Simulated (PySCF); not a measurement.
```
atom    x (Å)    y (Å)    z (Å)
   C   0.5702  -0.0284   0.0014
   O  -0.5527  -0.0005  -0.0135
```

Geometry: PBE0-D3(BJ)/def2-TZVP.

Method: PBE0/aug-cc-pVTZ, SCF density, gas phase in PySCF 2.14.0.

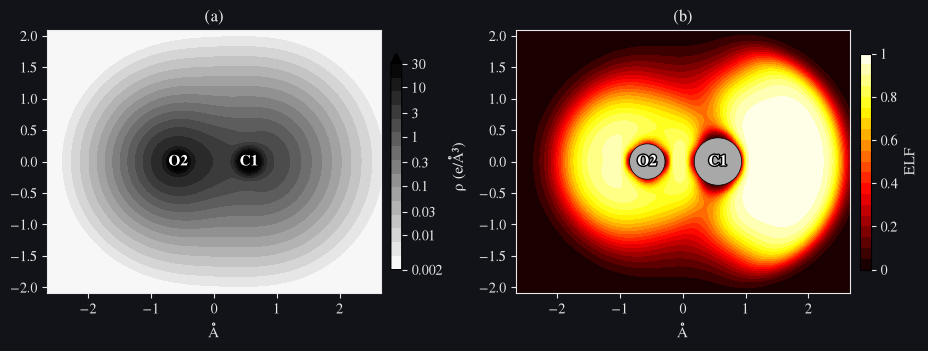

CO. (a) total electron density; (b) electron localisation function on a plane that holds the molecular axis. Grey discs cover the atomic cores in the ELF map.

Question: Describe what can be read from this map.

Answer: Atoms in the plane: C and O.
C–O (1.12 Å): ρ at the midpoint is about 4.2 e/Å³; the ELF peaks at about 0.85 between the atoms (a short, multiple covalent bond).
The ELF also peaks beside O2 and C1, away from the bonds: lone-pair regions.

Run time: the TDDFT PBE0/aug-cc-pVTZ run behind this (2 atoms in its input) took 3.1 s on one thread of Arm Neoverse N1, with a peak memory of 0.31 GiB. The host was shared, so the time is rough.
